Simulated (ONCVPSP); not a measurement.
## Pseudopotential generation, with input and output: Sm

- system: samarium (Sm, Z = 62), core [Kr] 4d10 4f5, reference valence 5s2 5p6 5d1 6s1.5 (an ion of charge +0.5), valence charge 11.
- method: ONCV potential, PBE, scalar-relativistic, made with ONCVPSP 4.0.1

**Input**
```
# ATOM AND REFERENCE CONFIGURATION
# atsym  z   nc   nv     iexc    psfile
  Sm 62.00   10    4        4      upf
#
#   n    l    f
    1    0    2.00
    2    0    2.00
    2    1    6.00
    3    0    2.00
    3    1    6.00
    3    2   10.00
    4    0    2.00
    4    1    6.00
    4    2   10.00
    4    3    5.00
    5    0    2.00
    5    1    6.00
    5    2    1.00
    6    0    1.50
#
# PSEUDOPOTENTIAL AND OPTIMIZATION
# lmax
    2
#
#   l,   rc,      ep,       ncon, nbas, qcut
    0    2.30    0.00    4    9    5.00
    1    1.55    0.00    4    7    4.60
    2    2.25    0.00    5    8    4.70
#
# LOCAL POTENTIAL
# lloc, lpopt,  rc(5),   dvloc0
    4    3    1.10    0.00
#
# VANDERBILT-KLEINMAN-BYLANDER PROJECTORs
# l, nproj, debl
    0    3    1.70
    1    2    3.20
    2    2    0.40
#
# MODEL CORE CHARGE
# icmod, fcfact, rcfact
    3    2.00    1.35
#
# LOG DERIVATIVE ANALYSIS
# epsh1, epsh2, depsh
   -3.00    5.00    0.02
#
# OUTPUT GRID
# rlmax, drl
    6.00    0.01
#
# TEST CONFIGURATIONS
# ncnf
    4
# nvcnf
#   n    l    f
    4
    5    0    2.00
    5    1    6.00
    5    2    1.00
    6    0    2.00
#
    4
    5    0    2.00
    5    1    6.00
    5    2    1.00
    6    0    1.00
#
    4
    5    0    2.00
    5    1    6.00
    5    2    1.00
    6    0    0.00
#
    5
    5    0    2.00
    5    1    6.00
    5    2    1.00
    6    0    1.00
    6    1    1.00
#
```

Launched with:
```bash
oncvpsp.x < Sm.dat > Sm.out
```

**Log (extracts)**
```
ONCVPSP  (Optimized Norm-Conservinng Vanderbilt PSeudopotential)
scalar-relativistic version 4.0.1

#   n    l    f        energy (Ha)
    1    0    2.00    -1.7158025E+03
    2    0    2.00    -2.8067634E+02
    2    1    6.00    -2.5039263E+02
    3    0    2.00    -6.1802642E+01
    3    1    6.00    -5.2337580E+01
    3    2   10.00    -3.9528393E+01
    4    0    2.00    -1.2573079E+01
    4    1    6.00    -9.4576329E+00
    4    2   10.00    -5.0862855E+00
    4    3    5.00    -4.0113322E-01
    5    0    2.00    -1.8254904E+00
    5    1    6.00    -1.0640124E+00
    5    2    1.00    -2.0230943E-01
    6    0    1.50    -2.3632147E-01

Reference configufation results
  iterations    29
  all-electron total energy (Ha)   -1.04270085D+04

Begin loop to  construct optimized pseudo wave functions
and semi-local pseudopoentials for all angular momenta

   Wellstate for l =  0  n =  7
     eigenvalue =   1.4637
     asymptotic potential =   1.9637
     half-point radius =  3.5860

Calculating optimized projector #   1

 for l=   0

    Fraction of norm inside rc  0.960469
    Optimizing pswf for qcut=   5.00 a_B^-1,  ecut=  12.51 Ha
    Residual kinetic energy error=  8.70D-06 Ha

    Energy error per electron        Cutoff
         Ha          eV             Ha
         0.01000     0.27211        5.89
         0.00100     0.02721        8.69
         0.00010     0.00272       10.71
         0.00001     0.00027       12.40

Calculating optimized projector #   2

 for l=   0

    Fraction of norm inside rc  0.079452
    Optimizing pswf for qcut=   5.00 a_B^-1,  ecut=  12.51 Ha
    Residual kinetic energy error=  1.15D-05 Ha

    Energy error per electron        Cutoff
         Ha          eV             Ha
         0.01000     0.27211        2.80
         0.00100     0.02721        8.25
         0.00010     0.00272       10.67
         0.00001     0.00027       13.12

Calculating optimized projector #   3

 for l=   0

    Fraction of norm inside rc  0.212440
    Optimizing pswf for qcut=   5.00 a_B^-1,  ecut=  12.51 Ha
    Residual kinetic energy error=  2.51D-04 Ha

    Energy error per electron        Cutoff
         Ha          eV             Ha
         0.01000     0.27211        8.01
         0.00100     0.02721       10.84
         0.00010     0.00272       16.10
         0.00001     0.00027       33.29

   Wellstate for l =  1  n =  7
     eigenvalue =   2.1360
     asymptotic potential =   2.6360
     half-point radius =  3.3184

Calculating optimized projector #   1

 for l=   1

    Fraction of norm inside rc  0.494280
    Optimizing pswf for qcut=   4.59 a_B^-1,  ecut=  10.53 Ha
    Residual kinetic energy error=  1.38D-02 Ha

    Energy error per electron        Cutoff
         Ha          eV             Ha
         0.01000     0.27211       11.72
         0.00100     0.02721       49.40
         0.00010     0.00272       60.83
         0.00001     0.00027       79.07

Calculating optimized projector #   2

 for l=   1

    Fraction of norm inside rc  0.074042
    Optimizing pswf for qcut=   4.59 a_B^-1,  ecut=  10.53 Ha
    Residual kinetic energy error=  1.47D-02 Ha

    Energy error per electron        Cutoff
         Ha          eV             Ha
         0.01000     0.27211       11.57
         0.00100     0.02721       28.08
         0.00010     0.00272       58.33
         0.00001     0.00027       87.68

   Wellstate for l =  2  n =  6
     eigenvalue =   0.1977
     asymptotic potential =   0.6977
     half-point radius =  7.0887

Calculating optimized projector #   1

 for l=   2

    Fraction of norm inside rc  0.417019
    Optimizing pswf for qcut=   4.70 a_B^-1,  ecut=  11.06 Ha
    Residual kinetic energy error=  2.06D-05 Ha

    Energy error per electron        Cutoff
         Ha          eV             Ha
         0.01000     0.27211        5.51
         0.00100     0.02721        7.58
         0.00010     0.00272        9.35
         0.00001     0.00027       23.39

Calculating optimized projector #   2

 for l=   2

    Fraction of norm inside rc  0.158040
    Optimizing pswf for qcut=   4.70 a_B^-1,  ecut=  11.06 Ha
    Residual kinetic energy error=  8.47D-06 Ha

    Energy error per electron        Cutoff
         Ha          eV             Ha
         0.01000     0.27211        5.22
         0.00100     0.02721        7.36
         0.00010     0.00272        9.09
         0.00001     0.00027       11.76

Construct Vanderbilt / Kleinmman-Bylander projectors

B matrix Hermiticity error, ll=   0
   1   2    1.3147E-04
   1   3   -3.9762E-04
   2   3    8.2635E-05

  Orthonormal projector coefficients  1.3281E+01  2.9905E+00  4.2226E-01

B matrix Hermiticity error, ll=   1
   1   2   -3.6191E-04

  Orthonormal projector coefficients  1.0868E+01  2.0791E+00

B matrix Hermiticity error, ll=   2
   1   2    2.0802E-05

  Orthonormal projector coefficients  5.1481E+00  5.3741E-01

Model core correction analysis
  based on d2Exc/dn_idn_j

d2excae - all-electron derivatives

   -2.627121D-02   -2.297578D-02   -9.339882D-03   -1.830012D-03
   -2.297575D-02   -2.315632D-02   -1.316940D-02   -3.043507D-03
   -9.339617D-03   -1.316918D-02   -1.914445D-02   -1.632918D-02
   -1.829327D-03   -3.041852D-03   -1.632428D-02   -2.916068D-02

d2excps - pseudofunction derivatives with no core correction

   -4.156504D-02   -2.857519D-02   -1.067116D-02   -3.439330D-03
   -2.857568D-02   -2.804534D-02   -1.477076D-02   -3.564251D-03
   -1.067083D-02   -1.477053D-02   -2.022612D-02   -1.685537D-02
   -3.439861D-03   -3.562446D-03   -1.684988D-02   -2.987213D-02

rms 2nd derivative error    4.590374E-03

rmatch, rhocmatch    1.1576    4.2759

Teter function model core charge with specified parameters

d2excps - pseudofunction derivatives with core correction

   -3.016987D-02   -2.421522D-02   -9.865623D-03   -2.384727D-03
   -2.421512D-02   -2.547036D-02   -1.425885D-02   -3.222426D-03
   -9.865271D-03   -1.425867D-02   -2.009495D-02   -1.678058D-02
   -2.383989D-03   -3.220579D-03   -1.677509D-02   -2.975861D-02

rms 2nd derivative error    1.343978E-03

Pseudoatom total energy  -35.623688

Diagnostic tests using Vanderbilt-Kleinman-Bylander pseudopotentials
  1 or more projectors used as specified by nproj input data

   l    rcore       rmatch      e in        delta e   norm test  slope test

   0   2.3032327   2.3731639  -1.8254904   0.0000008   1.0001337   1.0001262
   0   2.3032327   2.3731639  -0.2363215   0.0000013   1.0000233   1.0000199
   0   2.3032327   2.3731639   1.4636785   0.0000124   1.0002293   1.0002293

   1   1.5519263   1.5990462  -1.0640124  -0.0000083   1.0000880   1.0001187
   1   1.5519263   1.5990462   2.1359876   0.0000037   1.0005004   1.0005004

   2   2.2622671   2.3309545  -0.2023094   0.0000010   1.0000374   1.0000424
   2   2.2622671   2.3309545   0.1976906   0.0000014   1.0001184   1.0001184

 Testing for bound ghosts
   n   l    E NL Schr. Eq   E Basis Diag.   E Cutoff

   1   0       -1.825490       -1.825489     84.80
   2   0       -0.236320       -0.218519     84.80

   2   1       -1.064021       -1.062879     91.94

   3   2       -0.202308       -0.197513     67.15

 Testing for highly-localized positive-energy ghosts
       l    <radius>/rc     E Basis Diag.   E Cutoff

       0        0.183316        2.267588     84.80  WARNING - GHOST(+)

       1        0.833961        7.225494     91.94  WARNING - GHOST(+)

Test configuration 0

   n   l     f        eae           eps        diff
   1   0  2.0000-1715.80253380
   2   0  2.0000 -280.67633971
   2   1  6.0000 -250.39263237
   3   0  2.0000  -61.80264211
   3   1  6.0000  -52.33757951
   3   2 10.0000  -39.52839262
   4   0  2.0000  -12.57307906
   4   1  6.0000   -9.45763294
   4   2 10.0000   -5.08628550
   4   3  5.0000   -0.40113322
   5   0  2.0000   -1.82549045   -1.82548961    8.35D-07
   5   1  6.0000   -1.06401236   -1.06402062   -8.26D-06
   5   2  1.0000   -0.20230943   -0.20230842    1.01D-06
   6   0  1.5000   -0.23632147   -0.23632020    1.27D-06

    Total energies and differences
      AE_ref= -1.04270085D+04  AE_tst= -1.04270085D+04  dif=  0.00D+00
      PS_ref= -3.56236877D+01  PS_tst= -3.56236877D+01  dif=  5.68D-14
      PSP excitation error= -5.68D-14

Test configuration 1

   n   l     f        eae           eps        diff
   1   0  2.0000-1715.69330056
   2   0  2.0000 -280.56758622
   2   1  6.0000 -250.28385115
   3   0  2.0000  -61.69398661
   3   1  6.0000  -52.22892103
   3   2 10.0000  -39.41974376
   4   0  2.0000  -12.46439846
   4   1  6.0000   -9.34895176
   4   2 10.0000   -4.97762645
   4   3  5.0000   -0.29255221
   5   0  2.0000   -1.71680956   -1.71606109    7.48D-04
   5   1  6.0000   -0.95536575   -0.95500704    3.59D-04
   5   2  1.0000   -0.10073135   -0.10069026    4.11D-05
   6   0  2.0000   -0.14681279   -0.14684803   -3.52D-05

    Total energies and differences
      AE_ref= -1.04270085D+04  AE_tst= -1.04271040D+04  dif= -9.55D-02
      PS_ref= -3.56236877D+01  PS_tst= -3.57192191D+01  dif= -9.55D-02
      PSP excitation error=  3.39D-05

Test configuration 2

   n   l     f        eae           eps        diff
   1   0  2.0000-1715.92288442
   2   0  2.0000 -280.79608143
   2   1  6.0000 -250.51241267
   3   0  2.0000  -61.92216674
   3   1  6.0000  -52.45710917
   3   2 10.0000  -39.64792325
   4   0  2.0000  -12.69263023
   4   1  6.0000   -9.57719104
   4   2 10.0000   -5.20582604
   4   3  5.0000   -0.52050969
   5   0  2.0000   -1.94494599   -1.94606533   -1.12D-03
   5   1  6.0000   -1.18314172   -1.18372551   -5.84D-04
   5   2  1.0000   -0.31269958   -0.31276835   -6.88D-05
   6   0  1.0000   -0.33144086   -0.33132704    1.14D-04

    Total energies and differences
      AE_ref= -1.04270085D+04  AE_tst= -1.04268668D+04  dif=  1.42D-01
      PS_ref= -3.56236877D+01  PS_tst= -3.54819827D+01  dif=  1.42D-01
      PSP excitation error= -1.19D-05

Test configuration 3

   n   l     f        eae           eps        diff
   1   0  2.0000-1716.19282867
   2   0  2.0000 -281.06441068
   2   1  6.0000 -250.78085180
   3   0  2.0000  -62.18967315
   3   1  6.0000  -52.72463206
   3   2 10.0000  -39.91548447
   4   0  2.0000  -12.96019561
   4   1  6.0000   -9.84479049
   4   2 10.0000   -5.47340599
   4   3  5.0000   -0.78742195
   5   0  2.0000   -2.21177673   -2.21636262   -4.59D-03
   5   1  6.0000   -1.44807395   -1.45047525   -2.40D-03
   5   2  1.0000   -0.55638218   -0.55670763   -3.25D-04

    Total energies and differences
      AE_ref= -1.04270085D+04  AE_tst= -1.04264343D+04  dif=  5.74D-01
      PS_ref= -3.56236877D+01  PS_tst= -3.50496780D+01  dif=  5.74D-01
      PSP excitation error=  2.15D-04

Test configuration 4

   n   l     f        eae           eps        diff
   1   0  2.0000-1715.73934097
   2   0  2.0000 -280.61320103
   2   1  6.0000 -250.32946121
   3   0  2.0000  -61.73952405
   3   1  6.0000  -52.27445815
   3   2 10.0000  -39.46528271
   4   0  2.0000  -12.51006512
   4   1  6.0000   -9.39462518
   4   2 10.0000   -5.02328915
   4   3  5.0000   -0.33812111
   5   0  2.0000   -1.76280914   -1.76358573   -7.77D-04
   5   1  6.0000   -1.00084671   -1.00120113   -3.54D-04
   5   2  1.0000   -0.13687812   -0.13683714    4.10D-05
   6   0  1.0000   -0.17244051   -0.17245019   -9.68D-06
   6   1  1.0000   -0.06975416   -0.06982429   -7.01D-05

    Total energies and differences
      AE_ref= -1.04270085D+04  AE_tst= -1.04270038D+04  dif=  4.71D-03
      PS_ref= -3.56236877D+01  PS_tst= -3.56190340D+01  dif=  4.65D-03
      PSP excitation error=  5.60D-05
```

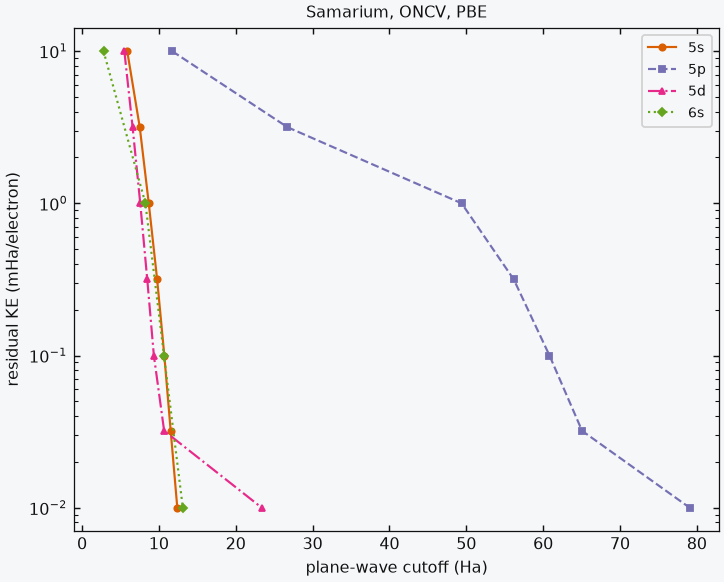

Residual kinetic energy of the pseudo-waves (the first of each channel, and further valence shells) beyond the plane-wave cutoff, as the generator prints it.

- Cutoffs for 1 mHa per electron: 5p: 49 Ha; 5s: 8.7 Ha; 6s: 8.2 Ha; 5d: 7.6 Ha.
- Cutoffs for the occupied states: 49 Ha for 1 mHa and 61 Ha for 0.1 mHa per electron. The first is set by 5p.
- Hardest wave at 1 mHa per electron: 5p, with rc = 1.55 bohr and qcut = 4.6 1/bohr. The optimisation minimises, but can't always remove, the kinetic energy above qcut²/2 = 10.6 Ha, and a larger rc would as a rule soften the wave at some cost in transferability.

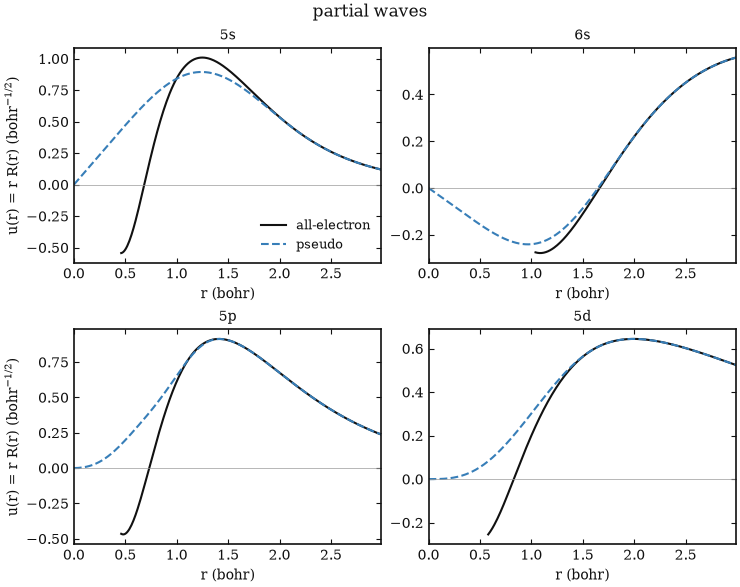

Partial waves u(r) = r R(r), all-electron (solid) and pseudo (dashed). The innermost oscillations of some all-electron curves aren't drawn. Reference configuration 5s2 5p6 5d1 6s1.5.

- Matching radii: 5s at 2.30 bohr; 6s at 2.30 bohr; 5p at 1.55 bohr; 5d at 2.25 bohr. The curves merge smoothly, so the plot gives these only roughly.
- Nodes of the pseudo-waves: 5s has no node; 6s has a node at about 1.6 bohr; 5p has no node; 5d has no node. A node in 6s is expected, since a lower shell of the same l is also in the valence and the two must stay orthogonal.
- Cutoffs needed: 49 Ha (loose) and 61 Ha (tight), as the cutoffs at which the residual kinetic energy of the hardest occupied pseudo-wave falls to 1 and 0.1 mHa per electron.

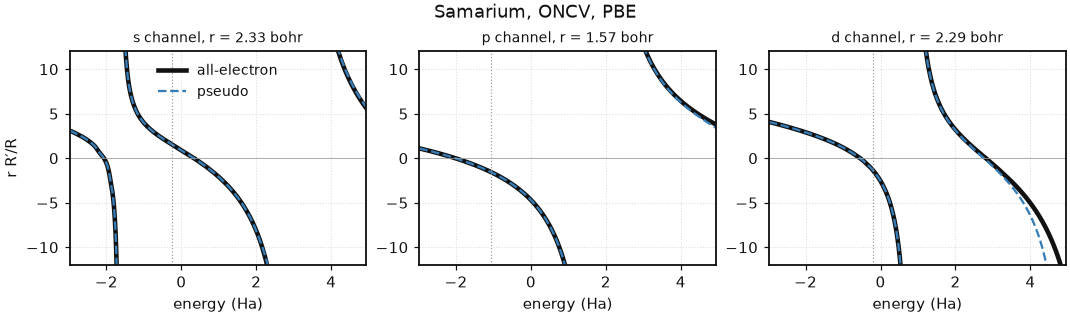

Logarithmic derivatives r R′/R at the test radius against energy, all-electron atom (solid) and pseudo-atom (dashed). Here R(r) is the radial function. The dotted line marks the reference energy of the channel. Not drawn: f: not judged.

- Zeros of the logarithmic derivative: s: all-electron -2.1 and 0.3 Ha, pseudo -2.1 and 0.3 Ha; p: all-electron -2.0 Ha, pseudo -2.0 Ha; d: all-electron -0.5 and 2.8 Ha, pseudo -0.5 and 2.8 Ha.
- Ghost states: the plot shows none: pseudo and all-electron curves have the same branches in all channels drawn. The separate test gives: no bound ghost flagged; GHOST(+) flagged for s at 61.7 eV, p at 196.6 eV.
- Poles, where the radial function vanishes at the test radius: s: all-electron at -1.6 and 3.2 Ha, pseudo at -1.6 and 3.2 Ha; p: all-electron at 1.9 Ha, pseudo at 1.9 Ha; d: all-electron at 0.8 Ha, pseudo at 0.8 Ha.

**Results in brief**

- outcome: generated
- cutoffs needed: 49 Ha and 61 Ha (the cutoffs at which the residual kinetic energy of the hardest occupied pseudo-wave falls to 1 and 0.1 mHa per electron)
- ghost test: no bound ghost flagged; GHOST(+) flagged for s at 61.7 eV, p at 196.6 eV
- largest excitation error: +5.9 meV (all-electron minus pseudo) for 5s2 5p6 5d1 6s0, out of 4 test configurations
- rms error of d²Exc/dni dnj: 4.59 mHa without and 1.34 mHa with the model core
- range over which the phases arctan(r R′/R) at the test radius agree within 0.05 rad (a looser test near the poles than one of phase shifts): s: over the whole range computed; p: over the whole range computed; d: up to about 2.5 Ha; f: not judged, local potential alone
- hardware: 1 CPU thread, shared host
- wall time: 6.8 s

**Notes**

The open f shell is frozen into the core, so the potential fits one valence alone and carries no f magnetism.
